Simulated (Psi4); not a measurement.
# C2H2BrF3 (2-bromo-1,1,1-trifluoroethane): r2SCAN/cc-pVDZ

What is the energy change on altering one bond length of C2H2BrF3 (2-bromo-1,1,1-trifluoroethane) at r2SCAN/cc-pVDZ? 

The results are computed with Psi4 1.11.

1 further run of the same task is left out (set aside as unsound or not needed).

## Step 1: The molecule

C2H2BrF3 has 8 atoms, charge 0, and is taken as a singlet. As SMILES, `FC(F)(F)CBr`. The shape is that of a PBE0-D4/def2-TZVP optimisation.

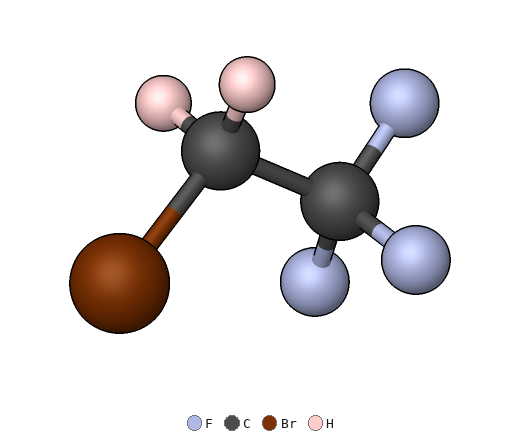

The structure, seen from a chosen angle (fluorine light blue, carbon dark grey, bromine brown, hydrogen pink).

## Step 2: Energy and forces at r2SCAN/cc-pVDZ

c2h2brf3.inp

```
memory 1600 mb

molecule mol {
  0 1
  F     -0.617610    -1.087860     1.204820
  C      0.254000    -0.649530     0.298010
  F      1.413410    -0.426740     0.914470
  F      0.449540    -1.639120    -0.587500
  C     -0.248100     0.566100    -0.443520
  Br    -0.560950     2.058650     0.726410
  H     -1.186080     0.316740    -0.933490
  H      0.495780     0.861790    -1.179220
  symmetry c1
}

set {
  basis                cc-pVDZ
  puream               true
  e_convergence        1e-09
  d_convergence        1e-08
  scf_type             pk
  dft_radial_points    99
  dft_spherical_points 590
}

E, wfn = gradient('r2scan', return_wfn=True)
oeprop(wfn, 'WIBERG_LOWDIN_INDICES', 'MAYER_INDICES', 'MULLIKEN_CHARGES', title='R2SCAN')
```

Command:

```sh
$ psi4 -i c2h2brf3.inp -o c2h2brf3.out -n 1
```

c2h2brf3.out, shortened:

```text
[...]
  Running in c1 symmetry.
[...]
  Nuclear repulsion =  449.795899933837575
[...]
  Multiplicity = 1
[...]
  Nalpha       = 38
  Nbeta        = 38
[...]
    Number of basis functions: 107
[...]
   @RKS iter   1: -2950.69806222867192   -1.28502e+00   7.23346e-03 ADIIS/DIIS
[...]
   @RKS iter  12: -2950.92334740509341   -4.54747e-12   4.10786e-09 DIIS
[...]
    Orbital Energies [Eh]
    ---------------------
    Doubly Occupied:
       1A   -482.270661     2A    -62.346735     3A    -56.130068
       4A    -56.126432     5A    -56.126353     6A    -24.542396
       7A    -24.540592     8A    -24.540558     9A    -10.299365
      10A    -10.131152    11A     -8.661716    12A     -6.469607
      13A     -6.454851    14A     -6.454503    15A     -2.563118
      16A     -2.559397    17A     -2.559128    18A     -2.548326
      19A     -2.548324    20A     -1.287642    21A     -1.197134
      22A     -1.196505    23A     -0.817078    24A     -0.714308
      25A     -0.634050    26A     -0.563760    27A     -0.561440
      28A     -0.524972    29A     -0.449376    30A     -0.431517
      31A     -0.427385    32A     -0.410017    33A     -0.382001
      34A     -0.375605    35A     -0.368235    36A     -0.363591
[...]
  @RKS Final Energy: -2950.92334740509341
   => Energetics <=
    Nuclear Repulsion Energy =            449.7958999338375747
    One-Electron Energy =               -4999.2038436291441030
    Two-Electron Energy =                1732.6730475899053090
    DFT Exchange-Correlation Energy =    -134.1884512996927299
    Empirical Dispersion Energy =           0.0000000000000000
    VV10 Nonlocal Energy =                  0.0000000000000000
    Total Energy =                      -2950.9233474050934092
[...]
 Multipole Moments:
 ------------------------------------------------------------------------------------
     Multipole            Electronic (a.u.)      Nuclear  (a.u.)        Total (a.u.)
 ------------------------------------------------------------------------------------
 L = 1.  Multiply by 2.5417464519 to convert [e a0] to [Debye]
 Dipole X            :         -1.8140889            1.6746953           -0.1393936
 Dipole Y            :          7.4508457           -7.3152735            0.1355722
 Dipole Z            :          4.1081260           -4.7638848           -0.6557588
 Magnitude           :                                                    0.6839810
[...]
  -Total Gradient:
     Atom            X                  Y                   Z
    ------   -----------------  -----------------  -----------------
       1        0.008096491866     0.003079346968    -0.007961800501
       2        0.002580305429    -0.006536788834     0.002968890925
       3       -0.010109223136    -0.002843629659    -0.005347790919
       4       -0.001321709611     0.007932031404     0.008693711063
       5       -0.001523236893     0.003772554543    -0.001985434861
       6        0.001053854287    -0.005179074245    -0.004381799786
       7        0.005776984716     0.001515751718     0.003293039546
       8       -0.004514216487    -0.001825985492     0.004778594146
[...]
  Mulliken Charges: (a.u.)
   Center  Symbol    Alpha    Beta     Spin     Total
       1     F     4.57843  4.57843  0.00000 -0.15687
       2     C     2.75212  2.75212  0.00000  0.49575
       3     F     4.57836  4.57836  0.00000 -0.15671
       4     F     4.58623  4.58623  0.00000 -0.17246
       5     C     3.07751  3.07751  0.00000 -0.15502
       6    BR    17.53256 17.53256  0.00000 -0.06511
       7     H     0.44739  0.44739  0.00000  0.10523
       8     H     0.44740  0.44740  0.00000  0.10520
   Total alpha = 38.00000, Total beta = 38.00000, Total charge =  0.00000
[...]
```

It took 1.9 min on 1 thread of Intel Xeon 6975P-C (Granite Rapids), shared host; peak memory 0.85 GiB.

## Step 3: The distorted shape at the same level

c2h2brf3.inp

```
memory 1600 MB

molecule {
  0 1
  F
  C 1 1.331969
  F 2 1.331875 1 108.03382
  F 2 1.342256 3 107.56938 1 -115.85285
  C 2 1.509877 3 112.46515 1 124.6811
  Br 5 2.8831 2 112.35809 3 -60.92688
  H 5 1.087225 2 108.87871 3 179.25938
  H 5 1.087219 7 110.3471 2 119.45664
  units angstrom
  symmetry c1
}

set reference rks
set puream true
set e_convergence 1e-09
set d_convergence 1e-08
set scf_type pk
set dft_radial_points 99
set dft_spherical_points 590

result, w = gradient("r2scan/cc-pVDZ", return_wfn=True)
oeprop(w, "MAYER_INDICES", "WIBERG_LOWDIN_INDICES", "QUADRUPOLE")
```

Command:

```sh
$ psi4 -i c2h2brf3.inp -o c2h2brf3.out -n 1
```

c2h2brf3.out, shortened:

```text
[...]
  Running in c1 symmetry.
[...]
  Nuclear repulsion =  390.754816312939511
[...]
  Multiplicity = 1
[...]
  Nalpha       = 38
  Nbeta        = 38
[...]
    Number of basis functions: 107
[...]
   @RKS iter   1: -2950.61923751875884   -1.60430e+00   6.95059e-03 ADIIS/DIIS
[...]
   @RKS iter  13: -2950.83322187147269   -1.90994e-11   4.96393e-09 DIIS
[...]
    Orbital Energies [Eh]
    ---------------------
    Doubly Occupied:
       1A   -482.264537     2A    -62.338421     3A    -56.122557
       4A    -56.118143     5A    -56.118128     6A    -24.567931
       7A    -24.551044     8A    -24.551031     9A    -10.318624
      10A    -10.170762    11A     -8.649553    12A     -6.458602
      13A     -6.441952    14A     -6.441890    15A     -2.551054
      16A     -2.547153    17A     -2.547106    18A     -2.535141
      19A     -2.535140    20A     -1.302643    21A     -1.214801
      22A     -1.207556    23A     -0.783600    24A     -0.703836
      25A     -0.654214    26A     -0.577345    27A     -0.576025
      28A     -0.535252    29A     -0.454514    30A     -0.443818
      31A     -0.442383    32A     -0.412081    33A     -0.392586
      34A     -0.381171    35A     -0.374811    36A     -0.312705
[...]
  @RKS Final Energy: -2950.83322187147269
   => Energetics <=
    Nuclear Repulsion Energy =            390.7548163129395107
    One-Electron Energy =               -4881.0632166469631557
    Two-Electron Energy =                1673.4900906921805017
    DFT Exchange-Correlation Energy =    -134.0149122296292319
    Empirical Dispersion Energy =           0.0000000000000000
    VV10 Nonlocal Energy =                  0.0000000000000000
    Total Energy =                      -2950.8332218714726878
[...]
  -Total Gradient:
     Atom            X                  Y                   Z
    ------   -----------------  -----------------  -----------------
       1       -0.000284406964    -0.001800782945     0.009292239487
       2        0.023999884489     0.013886617017     0.010050677993
       3       -0.000277353678     0.008299125549    -0.004612540378
       4       -0.005347165502    -0.010024524750    -0.007256446711
       5       -0.005821722695     0.005786415647     0.004177734668
       6       -0.044750073292    -0.018122578941    -0.012981528914
       7        0.016216991939    -0.005680251914     0.009782845219
       8        0.016184106978     0.007556850643    -0.008522236513
[...]
```

It took 1.9 min on 1 thread of Intel Xeon 6975P-C (Granite Rapids), shared host; peak memory 0.84 GiB.

## Step 4: Summary of results

Level: r2SCAN/cc-pVDZ.

| quantity | value |
| --- | --- |
| first shape: total energy | -2950.92335 Eh |
| first shape: dipole moment | 1.74 D |
| first shape: HOMO energy | -7.36 eV |
| first shape: LUMO energy | -1.13 eV |
| first shape: HOMO–LUMO gap | 6.23 eV |
| first shape: largest force on an atom | 0.609 eV/Å |
| distorted shape: total energy | -2950.83322 Eh |
| distorted shape: dipole moment | 2.86 D |
| distorted shape: HOMO energy | -7.03 eV |
| distorted shape: LUMO energy | -5.81 eV |
| distorted shape: HOMO–LUMO gap | 1.22 eV |
| distorted shape: largest force on an atom | 2.571 eV/Å |
| energy change with the C5–Br6 bond stretched from 1.922 to 2.883 Å | 2.452 eV |

In words: One bond (distorted shape) is far stretched, which a spin-restricted single reference describes badly; a broken-symmetry solution may lie lower. With the C5–Br6 bond stretched from 1.922 to 2.883 Å the energy rises by 2.45 eV (57 kcal/mol). The first shape isn't relaxed at this level, so the change isn't measured from a minimum. A restricted reference can't describe the breaking bond well at this length. The largest force (first shape) is 0.61 eV/Å: the shape isn't a stationary point for this species at this level. Mulliken charges (first shape) run from -0.17 on F4 to +0.50 on C2.
